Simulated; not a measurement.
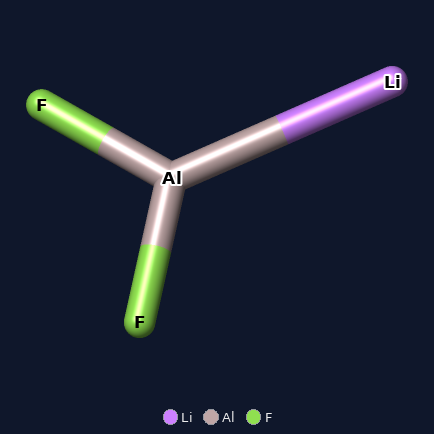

Source: calculation with the program.

Stick drawing of a structure.

> Which formula does it have?

AlLiF2, 4 atoms: 1 aluminium, 1 lithium and 2 fluorine.

> How many bonds of each kind are drawn?

2 Al–F, 1 Al–Li. Sticks follow a distance rule.

Time and hardware: the PBE0-D4/def2-TZVP run behind this (4 atoms in its input) needed 7.5 s (wall time) on 2 threads of Arm Neoverse V2. The host was shared, so the time is rough. The program was a development build.
